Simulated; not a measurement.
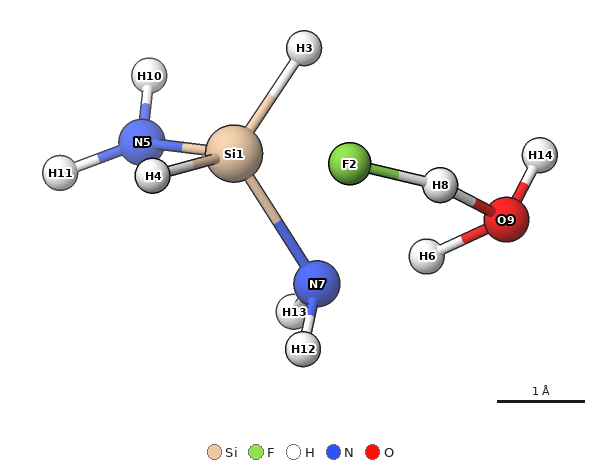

**Figure 1.** The input geometry (ball-and-stick view, seen at a tilt; atoms are numbered from 1 in the order of the input). Bond lengths as drawn: F–H 1.18 Å, H–N 1.01 Å, H–O 0.96 to 1.17 Å, H–Si 1.47 to 1.48 Å and N–Si 1.75 to 1.84 Å.

**Molecular dynamics, with input and output: SiN2H9OF (part 1 of 4)**

SiN2H9OF, computed with UKS BHLYP-D4/def2-SVP.

It belongs to a series of runs on one base structure; here: dynamics from the highest image of the converged band. Figures and captions count atoms from 1; the log counts them from 0 in places.

**Input**
```yaml
crystal:
  periodic: [false, false, false]
  atoms:
    - { symbol: Si, position_ang: [0.201249, 0.35576, 0.82201] }
    - { symbol: F, position_ang: [-0.825438, -1.46214, 0.926856] }
    - { symbol: H, position_ang: [1.330203, -0.595707, 0.79938] }
    - { symbol: H, position_ang: [-0.713279, 0.634494, 1.941408] }
    - { symbol: "N", position_ang: [1.116095, 1.84495, 0.687544] }
    - { symbol: H, position_ang: [-0.511012, -0.867054, -1.273919] }
    - { symbol: "N", position_ang: [-0.670533, 0.355344, -0.794278] }
    - { symbol: H, position_ang: [-0.682995, -1.955177, -0.131919] }
    - { symbol: O, position_ang: [-0.500217, -2.037294, -1.264298] }
    - { symbol: H, position_ang: [2.120063, 1.828195, 0.632072] }
    - { symbol: H, position_ang: [0.795881, 2.708649, 1.092646] }
    - { symbol: H, position_ang: [-1.67522, 0.417558, -0.67327] }
    - { symbol: H, position_ang: [-0.369066, 1.141936, -1.3549] }
    - { symbol: H, position_ang: [0.38437, -2.369714, -1.409335] }
magnetization:
  spin_polarized: true
basis:
  gaussian: { orbitals: def2-SVP }
hamiltonian:
  xc: { name: BHLYP }
  dispersion: d4
md:
  timestep: 0.5
  n_steps: 200
  ensemble: nve
  temperature: 100.0
  initial_velocities: maxwell_boltzmann
  seed: 9708
```

Run on 4 threads of Arm Neoverse V1, 16 GiB of memory available, shared host.

Command:
```bash
dft run input.yaml --threads 4 --pin off --max-ram 5120MiB --backend cpu --events-out ev --progress --plain --runs-dir out
```

**Log**
```
Engine: dft, aarch64-unknown-linux-gnu
Functional definition: BHLYP
  parameter a = 0.5
  exchange = (1 - a)*b88_x + a*exact_x
  correlation = lyp_c
1269 factors; integrals over basis functions are off by at most 4.7e-4 eV
mean field evaluation 1: about -15748.8377 eV, gradient 4.8e1 eV
mean field evaluation 2: about -15749.2072 eV, gradient 4.6e1 eV
mean field evaluation 4: about -15757.0073 eV, gradient 1.3e0 eV
mean field evaluation 8: about -15757.0483 eV, gradient 4.0e-2 eV
mean field evaluation 16: about -15757.0483 eV, gradient 2.0e-5 eV
mean field -15757.04830043 eV, -579.0608445300 hartree, gradient 2.0e-5 eV, S^2 0.000000; 0 other end points of the search recorded, 0 dependent functions left out
the calculation of the forces begins
reference -15757.04847683 eV, -579.0608510126 hartree; 27, 27 occupied and 92, 92 virtual orbitals, 1269 factors
md step     0: t =     0.00 fs  T =   100.0 K  F+E_penalty+E_count = -15757.33493526 eV  E_kin = 0.155112 eV  conserved = -15757.17982326 eV  (29 SCF iters)
these checks for a lower state are left out or cut short: starts, cluster_reference, orbital_swaps, neighbouring_geometries, increment
1269 factors; integrals over basis functions are off by at most 4.7e-4 eV
mean field -15757.04590958 eV, -579.0607566677 hartree, gradient 2.3e-5 eV, S^2 0.000000; 0 other end points of the search recorded, 0 dependent functions left out
the calculation of the forces begins
reference -15757.04608589 eV, -579.0607631471 hartree; 27, 27 occupied and 92, 92 virtual orbitals, 1269 factors
md step     1: t =     0.50 fs  T =    98.5 K  F+E_penalty+E_count = -15757.33261432 eV  E_kin = 0.152833 eV  conserved = -15757.17978174 eV  (26 SCF iters)
[... from here on the SCF iterations and repeated set-up lines of each step are left out, up to the last step ...]
md step     2: t =     1.00 fs  T =    94.5 K  F+E_penalty+E_count = -15757.32622452 eV  E_kin = 0.146556 eV  conserved = -15757.17966812 eV  (26 SCF iters)
md step     3: t =     1.50 fs  T =    89.0 K  F+E_penalty+E_count = -15757.31753627 eV  E_kin = 0.138005 eV  conserved = -15757.17953137 eV  (26 SCF iters)
md step     4: t =     2.00 fs  T =    83.3 K  F+E_penalty+E_count = -15757.30867273 eV  E_kin = 0.129240 eV  conserved = -15757.17943268 eV  (26 SCF iters)
md step     5: t =     2.50 fs  T =    78.5 K  F+E_penalty+E_count = -15757.30117203 eV  E_kin = 0.121761 eV  conserved = -15757.17941101 eV  (26 SCF iters)
md step     6: t =     3.00 fs  T =    74.7 K  F+E_penalty+E_count = -15757.29539444 eV  E_kin = 0.115935 eV  conserved = -15757.17945969 eV  (26 SCF iters)
md step     7: t =     3.50 fs  T =    71.6 K  F+E_penalty+E_count = -15757.29061944 eV  E_kin = 0.111086 eV  conserved = -15757.17953308 eV  (27 SCF iters)
md step     8: t =     4.00 fs  T =    68.4 K  F+E_penalty+E_count = -15757.28573910 eV  E_kin = 0.106163 eV  conserved = -15757.17957610 eV  (27 SCF iters)
md step     9: t =     4.50 fs  T =    64.8 K  F+E_penalty+E_count = -15757.28009940 eV  E_kin = 0.100543 eV  conserved = -15757.17955635 eV  (27 SCF iters)
md step    10: t =     5.00 fs  T =    60.9 K  F+E_penalty+E_count = -15757.27400804 eV  E_kin = 0.094531 eV  conserved = -15757.17947746 eV  (27 SCF iters)
md step    11: t =     5.50 fs  T =    57.6 K  F+E_penalty+E_count = -15757.26868944 eV  E_kin = 0.089317 eV  conserved = -15757.17937246 eV  (28 SCF iters)
md step    12: t =     6.00 fs  T =    55.8 K  F+E_penalty+E_count = -15757.26577982 eV  E_kin = 0.086495 eV  conserved = -15757.17928519 eV  (26 SCF iters)
md step    13: t =     6.50 fs  T =    56.3 K  F+E_penalty+E_count = -15757.26664370 eV  E_kin = 0.087393 eV  conserved = -15757.17925104 eV  (27 SCF iters)
md step    14: t =     7.00 fs  T =    59.7 K  F+E_penalty+E_count = -15757.27181796 eV  E_kin = 0.092534 eV  conserved = -15757.17928353 eV  (26 SCF iters)
md step    15: t =     7.50 fs  T =    65.4 K  F+E_penalty+E_count = -15757.28080079 eV  E_kin = 0.101431 eV  conserved = -15757.17936956 eV  (26 SCF iters)
md step    16: t =     8.00 fs  T =    72.7 K  F+E_penalty+E_count = -15757.29226285 eV  E_kin = 0.112788 eV  conserved = -15757.17947447 eV  (28 SCF iters)
md step    17: t =     8.50 fs  T =    80.6 K  F+E_penalty+E_count = -15757.30460230 eV  E_kin = 0.125047 eV  conserved = -15757.17955502 eV  (27 SCF iters)
md step    18: t =     9.00 fs  T =    88.4 K  F+E_penalty+E_count = -15757.31662984 eV  E_kin = 0.137051 eV  conserved = -15757.17957925 eV  (32 SCF iters)
md step    19: t =     9.50 fs  T =    95.8 K  F+E_penalty+E_count = -15757.32807591 eV  E_kin = 0.148531 eV  conserved = -15757.17954478 eV  (32 SCF iters)
md step    20: t =    10.00 fs  T =   103.2 K  F+E_penalty+E_count = -15757.33962834 eV  E_kin = 0.160139 eV  conserved = -15757.17948887 eV  (32 SCF iters)
md step    21: t =    10.50 fs  T =   111.5 K  F+E_penalty+E_count = -15757.35237124 eV  E_kin = 0.172896 eV  conserved = -15757.17947536 eV  (29 SCF iters)
md step    22: t =    11.00 fs  T =   120.7 K  F+E_penalty+E_count = -15757.36682699 eV  E_kin = 0.187266 eV  conserved = -15757.17956118 eV  (33 SCF iters)
md step    23: t =    11.50 fs  T =   130.5 K  F+E_penalty+E_count = -15757.38211721 eV  E_kin = 0.202361 eV  conserved = -15757.17975610 eV  (33 SCF iters)
md step    24: t =    12.00 fs  T =   139.1 K  F+E_penalty+E_count = -15757.39583100 eV  E_kin = 0.215826 eV  conserved = -15757.18000466 eV  (33 SCF iters)
md step    25: t =    12.50 fs  T =   144.8 K  F+E_penalty+E_count = -15757.40486332 eV  E_kin = 0.224659 eV  conserved = -15757.18020406 eV  (33 SCF iters)
md step    26: t =    13.00 fs  T =   146.1 K  F+E_penalty+E_count = -15757.40694461 eV  E_kin = 0.226694 eV  conserved = -15757.18025052 eV  (33 SCF iters)
md step    27: t =    13.50 fs  T =   143.2 K  F+E_penalty+E_count = -15757.40215546 eV  E_kin = 0.222064 eV  conserved = -15757.18009112 eV  (33 SCF iters)
md step    28: t =    14.00 fs  T =   137.9 K  F+E_penalty+E_count = -15757.39364962 eV  E_kin = 0.213892 eV  conserved = -15757.17975725 eV  (33 SCF iters)
md step    29: t =    14.50 fs  T =   133.9 K  F+E_penalty+E_count = -15757.38709318 eV  E_kin = 0.207727 eV  conserved = -15757.17936614 eV  (27 SCF iters)
md step    30: t =    15.00 fs  T =   135.2 K  F+E_penalty+E_count = -15757.38881032 eV  E_kin = 0.209722 eV  conserved = -15757.17908850 eV  (26 SCF iters)
md step    31: t =    15.50 fs  T =   144.5 K  F+E_penalty+E_count = -15757.40316708 eV  E_kin = 0.224089 eV  conserved = -15757.17907800 eV  (26 SCF iters)
md step    32: t =    16.00 fs  T =   161.8 K  F+E_penalty+E_count = -15757.43028862 eV  E_kin = 0.250910 eV  conserved = -15757.17937865 eV  (26 SCF iters)
md step    33: t =    16.50 fs  T =   184.1 K  F+E_penalty+E_count = -15757.46546815 eV  E_kin = 0.285594 eV  conserved = -15757.17987415 eV  (26 SCF iters)
md step    34: t =    17.00 fs  T =   206.7 K  F+E_penalty+E_count = -15757.50094930 eV  E_kin = 0.320604 eV  conserved = -15757.18034492 eV  (26 SCF iters)
md step    35: t =    17.50 fs  T =   224.8 K  F+E_penalty+E_count = -15757.52923806 eV  E_kin = 0.348640 eV  conserved = -15757.18059809 eV  (26 SCF iters)
md step    36: t =    18.00 fs  T =   235.6 K  F+E_penalty+E_count = -15757.54606856 eV  E_kin = 0.365507 eV  conserved = -15757.18056149 eV  (26 SCF iters)
md step    37: t =    18.50 fs  T =   239.4 K  F+E_penalty+E_count = -15757.55159174 eV  E_kin = 0.371300 eV  conserved = -15757.18029179 eV  (26 SCF iters)
md step    38: t =    19.00 fs  T =   238.3 K  F+E_penalty+E_count = -15757.54960944 eV  E_kin = 0.369690 eV  conserved = -15757.17991930 eV  (26 SCF iters)
md step    39: t =    19.50 fs  T =   236.0 K  F+E_penalty+E_count = -15757.54562130 eV  E_kin = 0.366038 eV  conserved = -15757.17958297 eV  (26 SCF iters)
md step    40: t =    20.00 fs  T =   235.5 K  F+E_penalty+E_count = -15757.54468474 eV  E_kin = 0.365304 eV  conserved = -15757.17938046 eV  (26 SCF iters)
md step    41: t =    20.50 fs  T =   238.9 K  F+E_penalty+E_count = -15757.54989359 eV  E_kin = 0.370554 eV  conserved = -15757.17933942 eV  (27 SCF iters)
md step    42: t =    21.00 fs  T =   246.6 K  F+E_penalty+E_count = -15757.56190404 eV  E_kin = 0.382479 eV  conserved = -15757.17942487 eV  (30 SCF iters)
md step    43: t =    21.50 fs  T =   257.8 K  F+E_penalty+E_count = -15757.57944570 eV  E_kin = 0.399879 eV  conserved = -15757.17956674 eV  (26 SCF iters)
md step    44: t =    22.00 fs  T =   271.2 K  F+E_penalty+E_count = -15757.60039343 eV  E_kin = 0.420698 eV  conserved = -15757.17969560 eV  (27 SCF iters)
md step    45: t =    22.50 fs  T =   285.7 K  F+E_penalty+E_count = -15757.62285207 eV  E_kin = 0.443083 eV  conserved = -15757.17976908 eV  (27 SCF iters)
md step    46: t =    23.00 fs  T =   300.5 K  F+E_penalty+E_count = -15757.64582372 eV  E_kin = 0.466036 eV  conserved = -15757.17978790 eV  (27 SCF iters)
md step    47: t =    23.50 fs  T =   315.5 K  F+E_penalty+E_count = -15757.66919503 eV  E_kin = 0.489392 eV  conserved = -15757.17980310 eV  (33 SCF iters)
md step    48: t =    24.00 fs  T =   330.8 K  F+E_penalty+E_count = -15757.69295064 eV  E_kin = 0.513047 eV  conserved = -15757.17990332 eV  (33 SCF iters, 3 dispersion substeps)
md step    49: t =    24.50 fs  T =   345.4 K  F+E_penalty+E_count = -15757.71587118 eV  E_kin = 0.535716 eV  conserved = -15757.18015498 eV  (34 SCF iters, 3 dispersion substeps)
md step    50: t =    25.00 fs  T =   357.2 K  F+E_penalty+E_count = -15757.73464278 eV  E_kin = 0.554137 eV  conserved = -15757.18050598 eV  (33 SCF iters, 3 dispersion substeps)
md step    51: t =    25.50 fs  T =   363.6 K  F+E_penalty+E_count = -15757.74476410 eV  E_kin = 0.564029 eV  conserved = -15757.18073502 eV  (33 SCF iters, 3 dispersion substeps)
md step    52: t =    26.00 fs  T =   363.1 K  F+E_penalty+E_count = -15757.74383179 eV  E_kin = 0.563265 eV  conserved = -15757.18056709 eV  (34 SCF iters, 3 dispersion substeps)
md step    53: t =    26.50 fs  T =   358.1 K  F+E_penalty+E_count = -15757.73537671 eV  E_kin = 0.555431 eV  conserved = -15757.17994555 eV  (33 SCF iters, 3 dispersion substeps)
md step    54: t =    27.00 fs  T =   354.7 K  F+E_penalty+E_count = -15757.72935438 eV  E_kin = 0.550143 eV  conserved = -15757.17921159 eV  (27 SCF iters, 3 dispersion substeps)
md step    55: t =    27.50 fs  T =   359.8 K  F+E_penalty+E_count = -15757.73696677 eV  E_kin = 0.558075 eV  conserved = -15757.17889222 eV  (26 SCF iters, 3 dispersion substeps)
md step    56: t =    28.00 fs  T =   376.4 K  F+E_penalty+E_count = -15757.76301496 eV  E_kin = 0.583797 eV  conserved = -15757.17921808 eV  (26 SCF iters, 3 dispersion substeps)
md step    57: t =    28.50 fs  T =   401.4 K  F+E_penalty+E_count = -15757.80254683 eV  E_kin = 0.622624 eV  conserved = -15757.17992282 eV  (26 SCF iters, 3 dispersion substeps)
md step    58: t =    29.00 fs  T =   428.1 K  F+E_penalty+E_count = -15757.84460848 eV  E_kin = 0.664056 eV  conserved = -15757.18055229 eV  (33 SCF iters, 3 dispersion substeps)
md step    59: t =    29.50 fs  T =   450.1 K  F+E_penalty+E_count = -15757.87893465 eV  E_kin = 0.698088 eV  conserved = -15757.18084642 eV  (33 SCF iters, 3 dispersion substeps)
md step    60: t =    30.00 fs  T =   463.7 K  F+E_penalty+E_count = -15757.90011150 eV  E_kin = 0.719297 eV  conserved = -15757.18081417 eV  (33 SCF iters, 3 dispersion substeps)
md step    61: t =    30.50 fs  T =   468.8 K  F+E_penalty+E_count = -15757.90782749 eV  E_kin = 0.727241 eV  conserved = -15757.18058643 eV  (33 SCF iters, 3 dispersion substeps)
md step    62: t =    31.00 fs  T =   467.3 K  F+E_penalty+E_count = -15757.90511285 eV  E_kin = 0.724832 eV  conserved = -15757.18028081 eV  (30 SCF iters, 3 dispersion substeps)
md step    63: t =    31.50 fs  T =   462.0 K  F+E_penalty+E_count = -15757.89656422 eV  E_kin = 0.716605 eV  conserved = -15757.17995888 eV  (33 SCF iters, 3 dispersion substeps)
md step    64: t =    32.00 fs  T =   456.2 K  F+E_penalty+E_count = -15757.88728787 eV  E_kin = 0.707641 eV  conserved = -15757.17964686 eV  (26 SCF iters, 3 dispersion substeps)
md step    65: t =    32.50 fs  T =   453.2 K  F+E_penalty+E_count = -15757.88234784 eV  E_kin = 0.702975 eV  conserved = -15757.17937253 eV  (27 SCF iters, 3 dispersion substeps)
md step    66: t =    33.00 fs  T =   455.8 K  F+E_penalty+E_count = -15757.88618676 eV  E_kin = 0.706988 eV  conserved = -15757.17919895 eV  (26 SCF iters, 3 dispersion substeps)
md step    67: t =    33.50 fs  T =   465.7 K  F+E_penalty+E_count = -15757.90155510 eV  E_kin = 0.722325 eV  conserved = -15757.17923005 eV  (28 SCF iters, 3 dispersion substeps)
md step    68: t =    34.00 fs  T =   482.5 K  F+E_penalty+E_count = -15757.92791562 eV  E_kin = 0.748349 eV  conserved = -15757.17956654 eV  (27 SCF iters, 3 dispersion substeps)
md step    69: t =    34.50 fs  T =   502.7 K  F+E_penalty+E_count = -15757.96002099 eV  E_kin = 0.779803 eV  conserved = -15757.18021805 eV  (32 SCF iters, 3 dispersion substeps)
md step    70: t =    35.00 fs  T =   520.2 K  F+E_penalty+E_count = -15757.98797642 eV  E_kin = 0.806957 eV  conserved = -15757.18101947 eV  (32 SCF iters, 3 dispersion substeps)
md step    71: t =    35.50 fs  T =   527.6 K  F+E_penalty+E_count = -15757.99997202 eV  E_kin = 0.818351 eV  conserved = -15757.18162124 eV  (33 SCF iters, 3 dispersion substeps)
md step    72: t =    36.00 fs  T =   519.7 K  F+E_penalty+E_count = -15757.98769391 eV  E_kin = 0.806083 eV  conserved = -15757.18161084 eV  (32 SCF iters, 3 dispersion substeps)
md step    73: t =    36.50 fs  T =   497.4 K  F+E_penalty+E_count = -15757.95237793 eV  E_kin = 0.771584 eV  conserved = -15757.18079415 eV  (33 SCF iters, 3 dispersion substeps)
md step    74: t =    37.00 fs  T =   469.2 K  F+E_penalty+E_count = -15757.90723867 eV  E_kin = 0.727730 eV  conserved = -15757.17950878 eV  (32 SCF iters, 3 dispersion substeps)
md step    75: t =    37.50 fs  T =   447.0 K  F+E_penalty+E_count = -15757.87199170 eV  E_kin = 0.693412 eV  conserved = -15757.17857991 eV  (27 SCF iters, 3 dispersion substeps)
md step    76: t =    38.00 fs  T =   439.7 K  F+E_penalty+E_count = -15757.86063788 eV  E_kin = 0.681956 eV  conserved = -15757.17868222 eV  (26 SCF iters, 3 dispersion substeps)
md step    77: t =    38.50 fs  T =   446.2 K  F+E_penalty+E_count = -15757.87174105 eV  E_kin = 0.692052 eV  conserved = -15757.17968953 eV  (26 SCF iters, 3 dispersion substeps)
md step    78: t =    39.00 fs  T =   457.3 K  F+E_penalty+E_count = -15757.89015164 eV  E_kin = 0.709305 eV  conserved = -15757.18084705 eV  (32 SCF iters, 3 dispersion substeps)
md step    79: t =    39.50 fs  T =   461.9 K  F+E_penalty+E_count = -15757.89789420 eV  E_kin = 0.716390 eV  conserved = -15757.18150383 eV  (32 SCF iters, 3 dispersion substeps)
md step    80: t =    40.00 fs  T =   452.9 K  F+E_penalty+E_count = -15757.88407780 eV  E_kin = 0.702577 eV  conserved = -15757.18150045 eV  (32 SCF iters, 3 dispersion substeps)
md step    81: t =    40.50 fs  T =   429.9 K  F+E_penalty+E_count = -15757.84788746 eV  E_kin = 0.666866 eV  conserved = -15757.18102173 eV  (32 SCF iters, 3 dispersion substeps)
md step    82: t =    41.00 fs  T =   397.1 K  F+E_penalty+E_count = -15757.79622515 eV  E_kin = 0.615901 eV  conserved = -15757.18032426 eV  (30 SCF iters, 3 dispersion substeps)
md step    83: t =    41.50 fs  T =   361.2 K  F+E_penalty+E_count = -15757.73982972 eV  E_kin = 0.560214 eV  conserved = -15757.17961598 eV  (26 SCF iters, 3 dispersion substeps)
md step    84: t =    42.00 fs  T =   329.3 K  F+E_penalty+E_count = -15757.68986194 eV  E_kin = 0.510800 eV  conserved = -15757.17906198 eV  (26 SCF iters, 3 dispersion substeps)
md step    85: t =    42.50 fs  T =   307.1 K  F+E_penalty+E_count = -15757.65509508 eV  E_kin = 0.476288 eV  conserved = -15757.17880746 eV  (26 SCF iters, 3 dispersion substeps)
md step    86: t =    43.00 fs  T =   296.9 K  F+E_penalty+E_count = -15757.63953453 eV  E_kin = 0.460584 eV  conserved = -15757.17895057 eV  (26 SCF iters, 3 dispersion substeps)
md step    87: t =    43.50 fs  T =   297.5 K  F+E_penalty+E_count = -15757.64091374 eV  E_kin = 0.461427 eV  conserved = -15757.17948653 eV  (27 SCF iters, 3 dispersion substeps)
md step    88: t =    44.00 fs  T =   303.4 K  F+E_penalty+E_count = -15757.65087803 eV  E_kin = 0.470599 eV  conserved = -15757.18027939 eV  (26 SCF iters, 3 dispersion substeps)
md step    89: t =    44.50 fs  T =   307.0 K  F+E_penalty+E_count = -15757.65726807 eV  E_kin = 0.476193 eV  conserved = -15757.18107534 eV  (27 SCF iters, 3 dispersion substeps)
md step    90: t =    45.00 fs  T =   300.9 K  F+E_penalty+E_count = -15757.64826829 eV  E_kin = 0.466731 eV  conserved = -15757.18153773 eV  (32 SCF iters, 3 dispersion substeps)
md step    91: t =    45.50 fs  T =   281.3 K  F+E_penalty+E_count = -15757.61772996 eV  E_kin = 0.436397 eV  conserved = -15757.18133260 eV  (31 SCF iters, 3 dispersion substeps)
md step    92: t =    46.00 fs  T =   251.3 K  F+E_penalty+E_count = -15757.57008141 eV  E_kin = 0.389729 eV  conserved = -15757.18035229 eV  (27 SCF iters, 3 dispersion substeps)
md step    93: t =    46.50 fs  T =   220.7 K  F+E_penalty+E_count = -15757.52135096 eV  E_kin = 0.342343 eV  conserved = -15757.17900831 eV  (26 SCF iters, 3 dispersion substeps)
md step    94: t =    47.00 fs  T =   202.6 K  F+E_penalty+E_count = -15757.49239378 eV  E_kin = 0.314219 eV  conserved = -15757.17817484 eV  (26 SCF iters, 3 dispersion substeps)
md step    95: t =    47.50 fs  T =   204.6 K  F+E_penalty+E_count = -15757.49584571 eV  E_kin = 0.317351 eV  conserved = -15757.17849431 eV  (25 SCF iters, 3 dispersion substeps)
md step    96: t =    48.00 fs  T =   223.8 K  F+E_penalty+E_count = -15757.52687919 eV  E_kin = 0.347168 eV  conserved = -15757.17971114 eV  (26 SCF iters, 3 dispersion substeps)
md step    97: t =    48.50 fs  T =   248.8 K  F+E_penalty+E_count = -15757.56687937 eV  E_kin = 0.385933 eV  conserved = -15757.18094611 eV  (26 SCF iters, 3 dispersion substeps)
md step    98: t =    49.00 fs  T =   267.4 K  F+E_penalty+E_count = -15757.59629131 eV  E_kin = 0.414765 eV  conserved = -15757.18152671 eV  (32 SCF iters, 3 dispersion substeps)
md step    99: t =    49.50 fs  T =   273.1 K  F+E_penalty+E_count = -15757.60501367 eV  E_kin = 0.423653 eV  conserved = -15757.18136088 eV  (32 SCF iters, 3 dispersion substeps)
md step   100: t =    50.00 fs  T =   266.7 K  F+E_penalty+E_count = -15757.59445350 eV  E_kin = 0.413725 eV  conserved = -15757.18072888 eV  (32 SCF iters, 3 dispersion substeps)
md step   101: t =    50.50 fs  T =   253.8 K  F+E_penalty+E_count = -15757.57365945 eV  E_kin = 0.393679 eV  conserved = -15757.17998028 eV  (26 SCF iters, 3 dispersion substeps)
md step   102: t =    51.00 fs  T =   241.5 K  F+E_penalty+E_count = -15757.55395460 eV  E_kin = 0.374571 eV  conserved = -15757.17938394 eV  (26 SCF iters, 3 dispersion substeps)
```

The BHLYP-D4/def2-SVP dynamics run behind this (14 atoms in its input) took 10 min on 4 threads of Arm Neoverse V1. The machine was shared with other jobs. The program was a development build.
